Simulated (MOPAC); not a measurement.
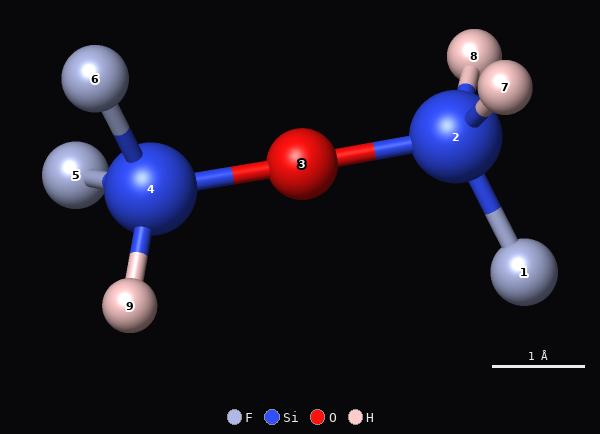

Figure 1. The structure (ball-and-stick view, seen at a tilt; atoms are numbered from 1 in the order of the input). Bond lengths as drawn: F–Si 1.68 to 1.69 Å, H–Si 1.41 Å and O–Si 1.69 to 1.71 Å.

## Frequency calculation, with input and output: Si2H3OF3 (part 1 of 3)

Si2H3OF3, SMILES F[SiH2]O[SiH](F)F, computed with MNDOD, closed shell (MOPAC 23.2.5).

The geometry was optimised with MNDOD.

Input (calc.mop):
```
MNDOD SINGLET FORCE THERMO THREADS=1 AUX(PRECISION=6)
F3H3OSi2, MNDOD

F     -0.150402 +1    -2.563809 +1     1.078506 +1
Si     0.853523 +1    -1.521294 +1     0.213734 +1
O      0.014058 +1    -0.043393 +1     0.012593 +1
Si    -0.770208 +1     1.446364 +1    -0.156503 +1
F     -1.650753 +1     1.442197 +1    -1.589071 +1
F      0.384131 +1     2.660173 +1    -0.309722 +1
H      2.036556 +1    -1.303423 +1     0.947524 +1
H      1.137014 +1    -2.087337 +1    -1.044689 +1
H     -1.613012 +1     1.707429 +1     0.937564 +1
```

Hardware: 1 thread of Arm Neoverse N1, 16 GiB of memory available, shared host.

Command:
```bash
mopac calc.mop
```

Output:
```
MOPAC v23.2.5
MNDOD CALCULATION RESULTS

 *  MNDOD      - The MNDOD Hamiltonian to be used
 *  SINGLET    - SPIN STATE DEFINED AS A SINGLET
 *  FORCE      - FORCE CALCULATION SPECIFIED
 *  THREADS=1  - MULTI-THREADING NOT USED
 *  AUX        - OUTPUT AUXILIARY INFORMATION
 *  THERMO     - THERMODYNAMIC QUANTITIES TO BE CALCULATED
MNDOD SINGLET FORCE THERMO THREADS=1 AUX(PRECISION=6)
 F3H3OSi2, MNDOD

   ATOM   CHEMICAL          X               Y               Z
  NUMBER   SYMBOL      (ANGSTROMS)     (ANGSTROMS)     (ANGSTROMS)

     1       F         -0.15040200  *  -2.56380900  *   1.07850600  *
     2      Si          0.85352300  *  -1.52129400  *   0.21373400  *
     3       O          0.01405800  *  -0.04339300  *   0.01259300  *
     4      Si         -0.77020800  *   1.44636400  *  -0.15650300  *
     5       F         -1.65075300  *   1.44219700  *  -1.58907100  *
     6       F          0.38413100  *   2.66017300  *  -0.30972200  *
     7       H          2.03655600  *  -1.30342300  *   0.94752400  *
     8       H          1.13701400  *  -2.08733700  *  -1.04468900  *
     9       H         -1.61301200  *   1.70742900  *   0.93756400  *

          CARTESIAN COORDINATES

    NO.       ATOM           X           Y           Z

     1         F         -0.1504     -2.5638      1.0785
     2        Si          0.8535     -1.5213      0.2137
     3         O          0.0141     -0.0434      0.0126
     4        Si         -0.7702      1.4464     -0.1565
     5         F         -1.6508      1.4422     -1.5891
     6         F          0.3841      2.6602     -0.3097
     7         H          2.0366     -1.3034      0.9475
     8         H          1.1370     -2.0873     -1.0447
     9         H         -1.6130      1.7074      0.9376

           Empirical Formula: H3 O F3 Si2  =     9 atoms

      MOLECULAR POINT GROUP   :   C1

 SINGLET STATE CALCULATION

      RHF CALCULATION, NO. OF DOUBLY OCCUPIED LEVELS = 19

          HEAT OF FORMATION =    -384.299748 KCALS/MOLE

          CARTESIAN COORDINATE DERIVATIVES

   NUMBER  ATOM         X            Y            Z

     1       F      0.005198    -0.005732     0.008027
     2      Si     -0.005710     0.015060    -0.001981
     3       O      0.011058    -0.000275    -0.007082
     4      Si     -0.009511     0.011279     0.000300
     5       F     -0.004122    -0.006656    -0.004939
     6       F     -0.002039    -0.007765     0.002620
     7       H     -0.011986     0.005021    -0.009229
     8       H      0.010628    -0.004979     0.004943
     9       H      0.006484    -0.005952     0.007340

 DIPOLE           X         Y         Z       TOTAL
 POINT-CHG.    -0.273    -0.456     0.490     0.723
 HYBRID         0.038    -0.035     0.003     0.051
 SUM           -0.236    -0.491     0.493     0.734

          GRADIENT NORM =   0.03850

          MOLECULAR WEIGHT =  132.19

          ROTATIONAL CONSTANTS IN CM(-1)

          A =    0.15647411   B =    0.03249883   C =    0.02951338

           PRINCIPAL MOMENTS OF INERTIA IN UNITS OF 10**(-40)*GRAM-CM**2

          A =      178.9049   B =      861.3845   C =      948.5187

          ORIENTATION OF MOLECULE IN FORCE CALCULATION

    NO.       ATOM         X         Y         Z

     1          F      -2.2913   -1.9219    0.0893
     2         Si      -0.6053   -1.9219    0.0893
     3          O      -0.0882   -0.2904    0.0893
     4         Si       0.4528    1.3120    0.1422
     5          F       0.6607    1.8720   -1.4296
     6          F       1.9693    1.3558    0.8686
     7          H      -0.1425   -2.5704    1.2515
     8          H      -0.1410   -2.5725   -1.0707
     9          H      -0.4488    2.1330    0.8412

    FIRST DERIVATIVES WILL BE USED IN THE CALCULATION OF SECOND DERIVATIVES

          ESTIMATED TIME TO COMPLETE CALCULATION =        0.84 SECONDS

    FOR POINT-GROUP C1   THERE ARE   1 UNIQUE SYMMETRY FUNCTIONS.

 STEP:   1 TIME =     0.02 SECS, INTEGRAL =      0.02 TIME LEFT: 172799.97
 STEP:   2 TIME =     0.02 SECS, INTEGRAL =      0.03 TIME LEFT: 172799.95
 STEP:   3 TIME =     0.02 SECS, INTEGRAL =      0.05 TIME LEFT: 172799.94
 STEP:   4 TIME =     0.02 SECS, INTEGRAL =      0.06 TIME LEFT: 172799.92
 STEP:   5 TIME =     0.02 SECS, INTEGRAL =      0.08 TIME LEFT: 172799.91
 STEP:   6 TIME =     0.02 SECS, INTEGRAL =      0.09 TIME LEFT: 172799.89
 STEP:   7 TIME =     0.02 SECS, INTEGRAL =      0.11 TIME LEFT: 172799.88
 STEP:   8 TIME =     0.02 SECS, INTEGRAL =      0.12 TIME LEFT: 172799.86
 STEP:   9 TIME =     0.02 SECS, INTEGRAL =      0.14 TIME LEFT: 172799.84
 STEP:  10 TIME =     0.02 SECS, INTEGRAL =      0.16 TIME LEFT: 172799.83
 STEP:  11 TIME =     0.02 SECS, INTEGRAL =      0.17 TIME LEFT: 172799.81
 STEP:  12 TIME =     0.02 SECS, INTEGRAL =      0.19 TIME LEFT: 172799.80
 STEP:  13 TIME =     0.02 SECS, INTEGRAL =      0.20 TIME LEFT: 172799.78
 STEP:  14 TIME =     0.01 SECS, INTEGRAL =      0.21 TIME LEFT: 172799.77
 STEP:  15 TIME =     0.01 SECS, INTEGRAL =      0.22 TIME LEFT: 172799.77
 STEP:  16 TIME =     0.02 SECS, INTEGRAL =      0.23 TIME LEFT: 172799.75
 STEP:  17 TIME =     0.02 SECS, INTEGRAL =      0.25 TIME LEFT: 172799.73
 STEP:  18 TIME =     0.02 SECS, INTEGRAL =      0.27 TIME LEFT: 172799.72
 STEP:  19 TIME =     0.02 SECS, INTEGRAL =      0.28 TIME LEFT: 172799.70
 STEP:  20 TIME =     0.02 SECS, INTEGRAL =      0.30 TIME LEFT: 172799.69
 STEP:  21 TIME =     0.02 SECS, INTEGRAL =      0.31 TIME LEFT: 172799.67
 STEP:  22 TIME =     0.02 SECS, INTEGRAL =      0.33 TIME LEFT: 172799.66
 STEP:  23 TIME =     0.02 SECS, INTEGRAL =      0.34 TIME LEFT: 172799.64
 STEP:  24 TIME =     0.02 SECS, INTEGRAL =      0.36 TIME LEFT: 172799.62
 STEP:  25 TIME =     0.02 SECS, INTEGRAL =      0.38 TIME LEFT: 172799.61
 STEP:  26 TIME =     0.02 SECS, INTEGRAL =      0.39 TIME LEFT: 172799.59
 STEP:  27 TIME =     0.02 SECS, INTEGRAL =      0.41 TIME LEFT: 172799.58

(To convert to Hartree/Bohr^2, multiply by (10^(-21) x N x a0^2)/(4.184 x 627.51) =  0.0642)

           FORCE MATRIX IN MILLIDYNES/ANGSTROM

                  F  1      Si  2       O  3      Si  4       F  5       F  6
 ------------------------------------------------------------------------------
     F    1   6.750586
    Si    2   6.065039  12.098441
     O    3   0.496527   3.864945  10.016539
    Si    4   0.137552   1.471641   4.259775  13.863392
     F    5   0.022495   0.137514   0.500075   6.117987   6.826762
     F    6   0.025168   0.140676   0.501199   6.103507   0.424321   6.815035
     H    7   0.362339   3.056156   0.436516   0.106865   0.020374   0.015859
     H    8   0.362022   3.059165   0.433927   0.102825   0.015204   0.016931
     H    9   0.014117   0.099375   0.437549   3.020821   0.356077   0.356444

                  H  7       H  8       H  9
 ------------------------------------------
     H    7   3.383175
     H    8   0.266802   3.385534
     H    9   0.011062   0.012123   3.412262

          HEAT OF FORMATION =    -384.299748 KCALS/MOLE

          ZERO POINT ENERGY      26.673 KCAL/MOL

         NOTE: SYSTEM IS NOT A GROUND STATE, THEREFORE ZERO POINT
         ENERGY IS NOT MEANINGFULL. ZERO POINT ENERGY PRINTED
         DOES NOT INCLUDE THE  1 IMAGINARY FREQUENCIES

           NORMAL COORDINATE ANALYSIS (Total motion = 1 Angstrom)

   Root No.       1         2         3         4         5         6         7         8

                 1 A       2 A       3 A       4 A       5 A       6 A       7 A       8 A

                 -11.4      82.3     101.3     206.9     268.5     305.8     390.5     609.9

           1    0.0006   -0.0123    0.0020   -0.0945    0.0128   -0.0358   -0.0263    0.0298
           2   -0.0062    0.1245   -0.0587   -0.1686    0.0429   -0.0683   -0.0640   -0.0048
           3    0.1376   -0.0146   -0.0205    0.0013   -0.0065   -0.0055    0.0019   -0.0028
           4    0.0007   -0.0108    0.0011   -0.0919    0.0127   -0.0319   -0.0182    0.0120
           5   -0.0009   -0.0323    0.0319   -0.0114   -0.0504    0.0190    0.0719    0.1304
           6   -0.0737   -0.0405   -0.0476    0.0005    0.0071    0.0069   -0.0034    0.0065
           7   -0.0042    0.1198   -0.0701    0.0175   -0.0143    0.1173    0.2047   -0.0035
           8    0.0006   -0.0746    0.0542   -0.0291   -0.0356   -0.0224   -0.0167   -0.0040
           9   -0.0344    0.0620    0.1349   -0.0265    0.1508    0.1184   -0.0344    0.0158
          10   -0.0117   -0.0001    0.0112    0.0485   -0.0687    0.0519   -0.0849   -0.0024
          11    0.0025   -0.0333    0.0300   -0.0278   -0.0108    0.0148    0.0733   -0.1302
          12   -0.0192    0.0192    0.0259    0.0124   -0.0290   -0.0755    0.0551   -0.0277
          13    0.0736   -0.0611   -0.0033    0.0798    0.1193   -0.0626    0.0471   -0.0045
          14   -0.0107   -0.0746   -0.1007    0.0633    0.1008    0.0921   -0.0715   -0.0046
          15   -0.0128   -0.0043   -0.0242    0.0482    0.0331   -0.0695    0.0284    0.0405
          16   -0.0520   -0.0010    0.0350    0.0732   -0.0320   -0.0254   -0.0271   -0.0372
          17    0.0135    0.1219    0.0102    0.1927   -0.0164   -0.0582   -0.0725    0.0068
          18    0.0641    0.0079   -0.0225   -0.0497   -0.1108    0.0889   -0.0815   -0.0167
          19    0.1490   -0.0479    0.0556   -0.0846    0.0001   -0.0538   -0.0647    0.0633
          20   -0.0741   -0.1496   -0.0800    0.0261   -0.1763   -0.0854    0.0937    0.1254
          21   -0.1738   -0.0920   -0.1321    0.0205   -0.0618   -0.0429    0.0318   -0.0127
          22   -0.1436   -0.0870    0.0108   -0.0847    0.0024   -0.0518   -0.0600    0.0426
          23    0.0751    0.0052    0.1879   -0.0167    0.0571    0.1137    0.0261    0.2095
          24   -0.1742   -0.0918   -0.1323    0.0050   -0.0573   -0.0580    0.0035   -0.0332
          25   -0.0531   -0.0601    0.0689   -0.0033   -0.1022    0.0201   -0.1311   -0.0926
          26    0.0061   -0.0817    0.1187   -0.1039   -0.0101    0.0343    0.0204   -0.2310
          27   -0.0768   -0.0004   -0.0058    0.0406   -0.0755   -0.1301    0.0337   -0.0085

   Root No.       9        10        11        12        13        14        15        16

                 9 A      10 A      11 A      12 A      13 A      14 A      15 A      16 A

                 712.7     778.4     890.7     898.1     964.3     972.0    1012.9    1033.1

           1   -0.0013    0.0005   -0.0017   -0.0011   -0.0119    0.1103   -0.0759   -0.0261
           2    0.0000   -0.0001   -0.0010    0.0005   -0.0039   -0.0089   -0.0074   -0.0024
           3   -0.0324   -0.0180    0.0011   -0.0005    0.0005   -0.0000   -0.0000   -0.0011
           4   -0.0001   -0.0000    0.0025   -0.0046    0.0148   -0.0462    0.0775    0.0240
           5   -0.0038    0.0012    0.0020   -0.0100   -0.0018    0.0217    0.0330    0.0187
           6    0.0556   -0.0044   -0.0036    0.0011   -0.0014    0.0003   -0.0000    0.0037
           7    0.0001    0.0003    0.0061    0.0266   -0.0108   -0.0141   -0.0156   -0.0112
           8    0.0014   -0.0008   -0.0030    0.0182    0.0151   -0.0231   -0.0215   -0.0158
           9   -0.0375    0.0273    0.0161   -0.0101    0.0046   -0.0023   -0.0014   -0.0096
          10   -0.0010    0.0006   -0.0081    0.0018    0.0915   -0.0067   -0.0261    0.0799
          11    0.0066   -0.0025    0.0037   -0.0291    0.0454    0.0012   -0.0099   -0.0372
          12   -0.0003    0.0009   -0.0153   -0.0080   -0.0422    0.0040   -0.0098    0.1546
          13    0.0005   -0.0006    0.0191   -0.0045   -0.0166    0.0012    0.0001    0.0183
          14   -0.0043    0.0022   -0.0001   -0.0030   -0.0405    0.0046    0.0030    0.0562
          15    0.0007   -0.0000   -0.0284    0.0406    0.1085   -0.0069    0.0013   -0.1525
          16    0.0020   -0.0005   -0.0330   -0.0387   -0.1039    0.0079    0.0329   -0.1336
          17    0.0004   -0.0005    0.0054    0.0100   -0.0051    0.0024    0.0044   -0.0023
          18    0.0008   -0.0004    0.0033   -0.0156   -0.0484    0.0037    0.0158   -0.0664
          19    0.2427    0.3496   -0.0134    0.0314   -0.1092   -0.3038   -0.2263   -0.0189
          20   -0.2619    0.2922    0.0215    0.0564   -0.1733   -0.1614   -0.2056   -0.1616
          21   -0.2016    0.0204    0.0140    0.0183   -0.0440    0.0081   -0.0138   -0.0752
          22   -0.2473   -0.3490   -0.0194    0.0305   -0.1058   -0.3032   -0.2253   -0.0241
          23    0.2494   -0.2887   -0.0394    0.0770   -0.1895   -0.1563   -0.2046   -0.1175
          24   -0.2014    0.0199    0.0115   -0.0287    0.0516   -0.0102    0.0135    0.0580
          25    0.0088   -0.0072    0.3833    0.4285   -0.0806    0.0546    0.0743   -0.0088
          26   -0.0184    0.0158   -0.1743    0.5254   -0.1593    0.0824    0.1061    0.0718
          27    0.0413   -0.0303    0.6985   -0.0984   -0.0058   -0.0182   -0.0276   -0.0936

   Root No.      17        18        19        20        21

                17 A      18 A      19 A      20 A      21 A

                1058.6    1155.9    2400.5    2405.6    2411.4

           1    0.0057   -0.0001   -0.0001    0.0012    0.0004
           2   -0.0005   -0.0059    0.0000   -0.0004   -0.0001
           3   -0.0000    0.0001   -0.0009   -0.0001    0.0000
           4   -0.0209   -0.0118   -0.0009    0.0094    0.0015
           5    0.0268   -0.0341    0.0012   -0.0125   -0.0032
           6   -0.0001   -0.0000   -0.0265   -0.0024    0.0006
           7   -0.0027    0.0626    0.0001   -0.0008    0.0001
           8   -0.0317    0.2080    0.0004   -0.0037    0.0021
           9   -0.0009    0.0047   -0.0007   -0.0001    0.0004
          10   -0.0081   -0.0226   -0.0005    0.0025   -0.0167
          11    0.0054   -0.0580    0.0003   -0.0012    0.0150
          12   -0.0059    0.0004    0.0001   -0.0017    0.0129
          13    0.0002    0.0004   -0.0000    0.0000   -0.0006
          14   -0.0002    0.0001    0.0000   -0.0001    0.0002
          15    0.0045   -0.0089    0.0001   -0.0000    0.0011
          16    0.0109    0.0072    0.0000    0.0000   -0.0012
          17    0.0015   -0.0027    0.0000   -0.0001    0.0004
          18    0.0052    0.0033    0.0001   -0.0001    0.0001
          19    0.2432   -0.0511    0.1758   -0.1254   -0.0310
          20   -0.2343   -0.2345   -0.2464    0.1760    0.0456
          21   -0.2366   -0.1120    0.4225   -0.3315   -0.0826
          22    0.2427   -0.0507   -0.1476   -0.1549   -0.0251
          23   -0.2339   -0.2356    0.2068    0.2172    0.0377
          24    0.2371    0.1130    0.3470    0.4001    0.0679
          25    0.0484   -0.0756    0.0138   -0.0644    0.5026
          26    0.0585   -0.1049   -0.0127    0.0567   -0.4591
          27   -0.0016    0.0157   -0.0100    0.0493   -0.3899

           MASS-WEIGHTED COORDINATE ANALYSIS (NORMAL COORDINATES)
```

Run time: the MOPAC run behind this (9 atoms in its input) took 0.46 s of wall time on one thread of Arm Neoverse N1. The machine was shared, so the time is rough.
